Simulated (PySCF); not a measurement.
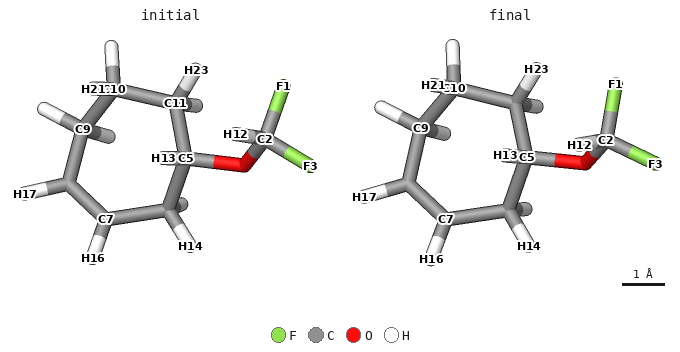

The structure of C$_{8}$H$_{12}$F$_{2}$O before (left) and after (right) a relaxation, at one scale.

The picture is a stick view, seen at a tilt.

The start comes from GFN2-xTB.

Level of theory: PySCF 2.14.0, density-fitted response routines, PBE0-D3(BJ)/def2-SVP geometry optimisation, gas phase. 

> Summarise the run.

An H atom moves most after the best rigid fit: 0.27 Å. By element the largest moves are H 0.27 Å, F 0.24 Å, C 0.10 Å, O 0.07 Å. Near-neighbour distances that change, for instance: C–H 1.081 → 1.095 Å, C–C 1.323 → 1.337 Å, C–H 1.092 → 1.106 Å, C–O 1.440 → 1.429 Å. Among the angles between lasting bonds that change: C–C–C 112.0° → 114.9°, C–C–C 112.9° → 115.0°. Over 15 geometry steps the energy falls by 8.31 kJ/mol. The run took 11 min on 1 thread of Intel(R) Xeon(R) Platinum 8488C (shared host).
